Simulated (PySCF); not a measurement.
# NMR shielding calculation, with input and output: C$_{5}$H$_{6}$O$_{2}$Se

- system: C$_{5}$H$_{6}$O$_{2}$Se, SMILES O=CO[C@H]1C=C[Se]C1
- method: GIAO B97-D/pcSseg-0 NMR shielding, non-relativistic, gas phase (PySCF 2.14.0)

The geometry comes from this level: GFN2-xTB. It belongs to a series of runs on one base structure; here: B97-D/pcSseg-0; guess atom. Figures and captions count atoms from 1; the log counts them from 0 in places.

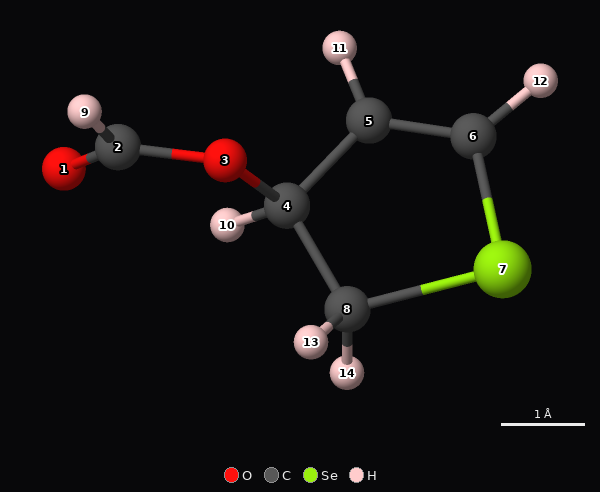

The input geometry (ball-and-stick view, seen at a tilt; atoms are numbered from 1 in the order of the input).

## Summary

- outcome: converged
- total energy: −2743.635896 hartree
- HOMO: −5.17 eV
- LUMO: −1.25 eV
- dipole moment: 1.06 D
- isotropic shielding, O: −97.9 to 83.8 ppm
- isotropic shielding, C: 27.8 to 146.4 ppm
- isotropic shielding, Se: 1335.6 ppm
- isotropic shielding, H: 24.9 to 30.4 ppm
- hardware: 1 CPU thread, shared host
- wall time: 40 s
- peak memory: 0.88 GiB

## Remarks

Settings chosen away from the usual ones: B97-D/pcSseg-0; guess atom. Spin–orbit coupling is left out, which matters for the heavy atoms.

## Input
```
{"job": {"kind": "nmr", "xc": "B97-D", "basis": "pcSseg-0", "pop": false, "scf": {"guess": "atom"}}, "charge": 0, "multiplicity": 1}
O      2.347448    -1.169547     1.288397
C      2.328966    -0.215388     0.569002
O      1.285826     0.299315    -0.049958
C     -0.001698    -0.331798     0.147036
C     -0.910938     0.667904     0.797534
C     -1.827025     1.243343     0.029028
Se    -1.908010     0.612934    -1.740818
C     -0.572094    -0.739146    -1.209734
H      3.216252     0.389381     0.314648
H      0.165714    -1.209533     0.784034
H     -0.737955     0.931400     1.827600
H     -2.515363     2.010905     0.338463
H      0.209695    -0.788700    -1.966250
H     -1.081495    -1.701542    -1.151150
```

The first line tells a small driver script what to run in PySCF; the rest is the geometry in Å.

Launched with:
```bash
OMP_NUM_THREADS=1 python <driver script> task.json out
```

## The program's output
```
final grid: 123768 points
cycle   1  E = -2743.1982817444  dE =  2.277e+00  |g| = 1.372e+00  |ddm| = 4.627e+00
cycle   2  E = -2742.1455030174  dE =  1.053e+00  |g| = 2.408e+00  |ddm| = 4.714e+00
cycle   3  E = -2743.5363033973  dE = -1.391e+00  |g| = 6.776e-01  |ddm| = 3.837e+00
cycle   4  E = -2743.6151162932  dE = -7.881e-02  |g| = 3.112e-01  |ddm| = 8.960e-01
cycle   5  E = -2743.6329521130  dE = -1.784e-02  |g| = 1.027e-01  |ddm| = 4.947e-01
cycle   6  E = -2743.6351706219  dE = -2.219e-03  |g| = 5.205e-02  |ddm| = 1.744e-01
cycle   7  E = -2743.6358691856  dE = -6.986e-04  |g| = 1.024e-02  |ddm| = 6.461e-02
cycle   8  E = -2743.6358916245  dE = -2.244e-05  |g| = 4.065e-03  |ddm| = 1.600e-02
cycle   9  E = -2743.6358958501  dE = -4.226e-06  |g| = 7.896e-04  |ddm| = 6.705e-03
cycle  10  E = -2743.6358959790  dE = -1.289e-07  |g| = 3.425e-04  |ddm| = 1.231e-03
cycle  11  E = -2743.6358960055  dE = -2.651e-08  |g| = 8.837e-05  |ddm| = 5.126e-04
cycle  12  E = -2743.6358960073  dE = -1.796e-09  |g| = 9.751e-06  |ddm| = 1.526e-04
cycle  13  E = -2743.6358960073  dE = -1.819e-11  |g| = 5.218e-06  |ddm| = 2.481e-05
converged SCF energy = -2743.6358960073

GIAO shielding tensors (ppm)
atom      isotropic    diamagn.    paramagn.     s11        s22        s33       span
  0 O      -97.919     402.292    -500.212   -380.465   -229.875    316.582    697.047
  1 C       27.849     246.403    -218.554    -74.997     79.035     79.509    154.506
  2 O       83.828     406.864    -323.036   -102.880    139.665    214.699    317.578
  3 C      108.210     245.482    -137.272     67.276    126.583    130.771     63.495
  4 C       67.308     255.480    -188.173    -17.323     89.801    129.445    146.768
  5 C       43.201     265.145    -221.944    -44.238     42.442    131.400    175.638
  6 Se    1335.617    2987.707   -1652.090    875.194   1088.465   2043.193   1167.999
  7 C      146.359     248.476    -102.117    108.968    152.288    177.820     68.852
  8 H       24.866      26.265      -1.399     20.556     23.607     30.437      9.881
  9 H       26.283      31.190      -4.907     21.654     26.075     31.119      9.465
 10 H       28.054      30.016      -1.962     25.097     27.849     31.216      6.119
 11 H       27.303      30.781      -3.478     25.370     26.326     30.214      4.844
 12 H       30.427      30.301       0.125     24.812     29.678     36.789     11.978
 13 H       29.927      30.794      -0.867     23.196     29.037     37.547     14.350
```

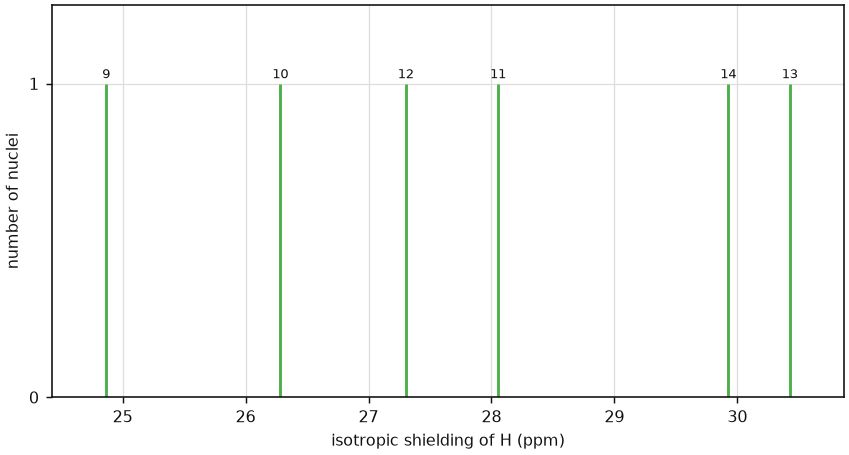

Isotropic shieldings of the hydrogen nuclei in this fixed geometry, labelled by atom number; shielding grows to the right, so chemical shift grows to the left. The least shielded is H9 (24.9 ppm), the most shielded H13 (30.4 ppm).
